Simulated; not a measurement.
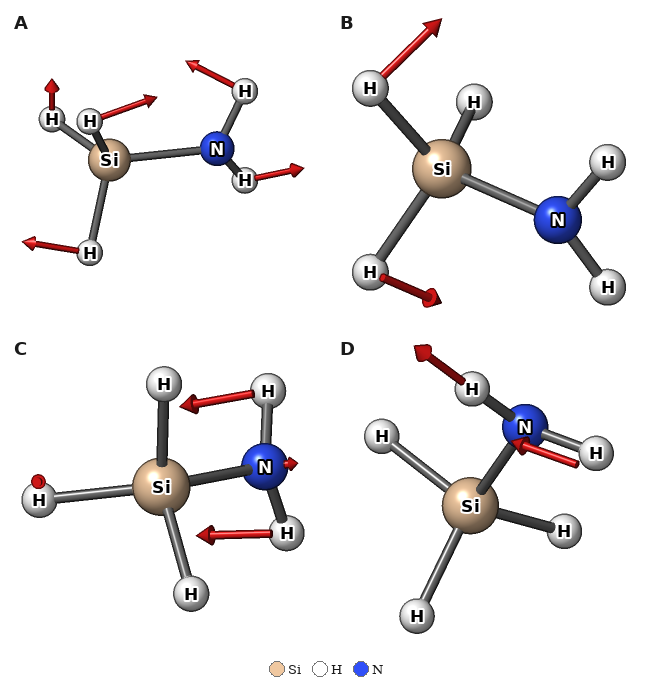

4 normal modes of one molecule or complex, as arrows. Harmonic vibrations computed with RKS PBE0-D4/def2-TZVP at a stationary point of the same level.

> Match the panels to the wavenumbers 389 cm⁻¹, 625 cm⁻¹, 924 cm⁻¹, 3695 cm⁻¹.

A: 625 cm⁻¹, angle bending
B: 924 cm⁻¹, H–Si–H bending
C: 389 cm⁻¹
D: 3695 cm⁻¹, out-of-phase stretching of 2 N–H bonds

Timing: the PBE0-D4/def2-TZVP vibrational analysis behind this (7 atoms in its input) took 16 s (wall time) on 4 threads of Arm Neoverse V1. The host was shared, so the time is rough. The program was a development build.
